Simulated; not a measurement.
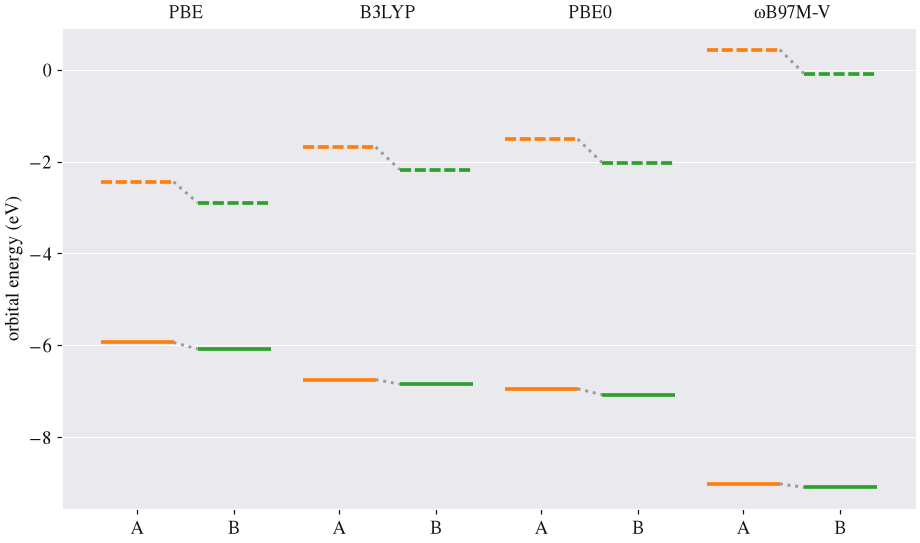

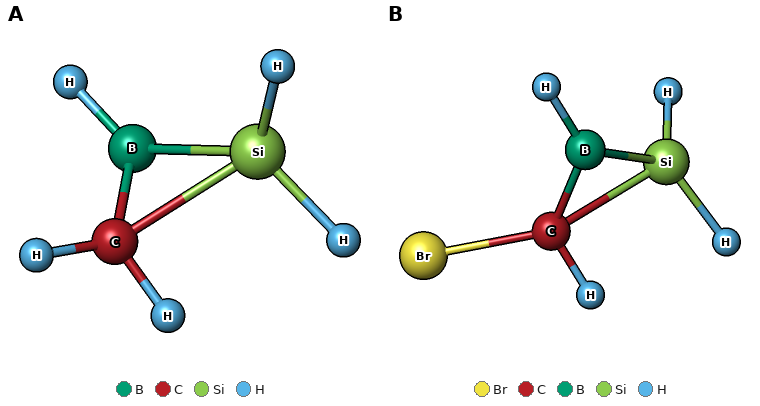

One change: A, CH₅BSi (SMILES B1C[SiH2]1), becomes B, CH₄BBrSi (SMILES Br[C@@H]1B[SiH2]1). H on C is replaced by Br. HOMO (solid) and LUMO (dashed) computed in def2-TZVPP at PBE0-D4/def2-TZVP geometries, both minima by their frequencies, gas phase. Empty levels above zero depend strongly on the basis.

### What does the change do to HOMO and LUMO?

PBE: the HOMO falls by 0.14 eV, the LUMO falls by 0.46 eV, and the separation goes from 3.49 to 3.18 eV. B3LYP: the HOMO falls by 0.10 eV, the LUMO falls by 0.49 eV, and the separation goes from 5.06 to 4.67 eV. PBE0: the HOMO falls by 0.13 eV, the LUMO falls by 0.51 eV, and the separation goes from 5.43 to 5.05 eV. ωB97M-V: the HOMO falls by 0.07 eV, the LUMO falls by 0.52 eV, and the separation goes from 9.45 to 9.00 eV.

### Do the functionals agree on the effect?

They agree on the direction for both levels; the HOMO shift lies between −0.14 and −0.07 eV and the LUMO shift between −0.52 and −0.46 eV, while the separations themselves differ by up to 6.0 eV between functionals.
